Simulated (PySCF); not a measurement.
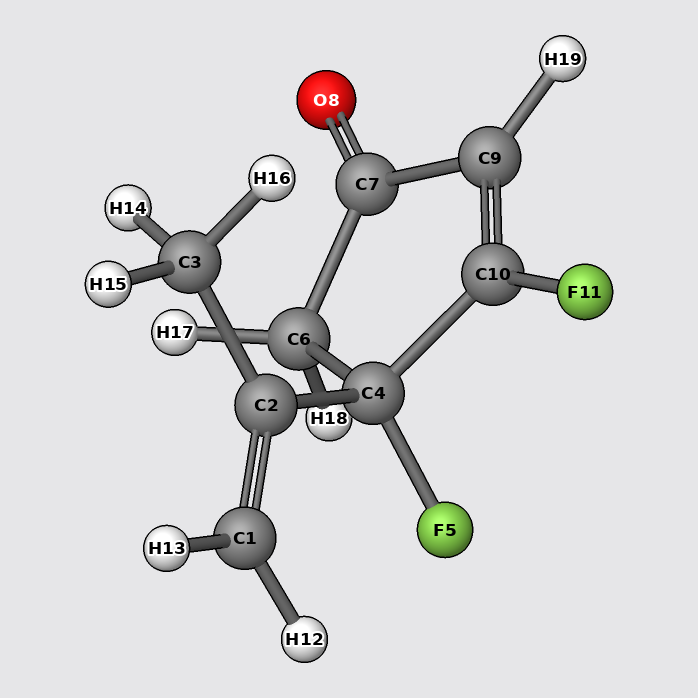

The questions are on Hirshfeld charges. The geometry was computed by an optimisation with PBE0-D3(BJ)/def2-SVP. No frequency run is at hand to confirm it as a minimum. Level of theory: PBE0/pcSseg-1 in chloroform (IEF-PCM) (PySCF 2.14.0).

Question: Which atom carries the highest charge (most positive or least negative)?

Answer: C7 (0.15 e).

Question: And the lowest?

Answer: O8 (−0.28 e).

List the Hirshfeld charges.

| atom | value (e) |
| --- | --- |
| C1 | −0.11 |
| C2 | −0.01 |
| C3 | −0.12 |
| C4 | 0.09 |
| F5 | −0.10 |
| C6 | −0.08 |
| C7 | 0.15 |
| O8 | −0.28 |
| C9 | −0.07 |
| C10 | 0.11 |
| F11 | −0.05 |
| H12 | 0.04 |
| H13 | 0.05 |
| H14 | 0.05 |
| H15 | 0.06 |
| H16 | 0.04 |
| H17 | 0.06 |
| H18 | 0.07 |
| H19 | 0.08 |

Timing: the PBE0/pcSseg-1 NMR shielding run behind this (19 atoms in its input) took 67 s of wall time on one thread (processor not recorded).
